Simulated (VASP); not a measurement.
# Electron bands of MoSe₂ monolayer, by element

MoSe₂ monolayer, a = 3.320 Å in the plane. Computed with PBE in VASP (a plane-wave cutoff of 370 eV and 9 × 9 × 1 k-points). The size of the dots shows how much of each state lies on each element, as shares of the weight projected on atoms.

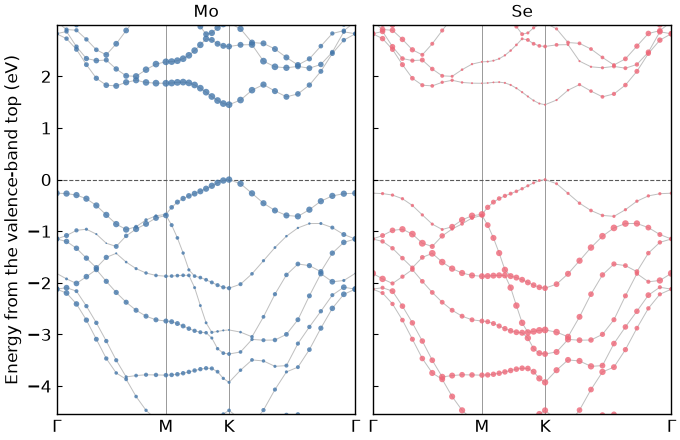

At the valence-band top, at K, 83 % of the weight lies on Mo and 17 % on Se. At the conduction-band bottom, at K, 91 % of the weight lies on Mo and 9 % on Se. Both band edges lie at K on this path. The smallest gap on the path, 1.45 eV, is a vertical one to within 0.01 eV. PBE as a rule gives too small a gap, so the measured one is probably larger. The run leaves out spin–orbit coupling, which splits some of these bands by up to a few tenths of an eV.

Run time: 16 s on 8 MPI ranks of AMD EPYC 9R45 (Zen 5), shared host (VASP, SCF and bands, PBE, MoSe2, 3 atoms, k-mesh 9×9×1, cutoff 370 eV).
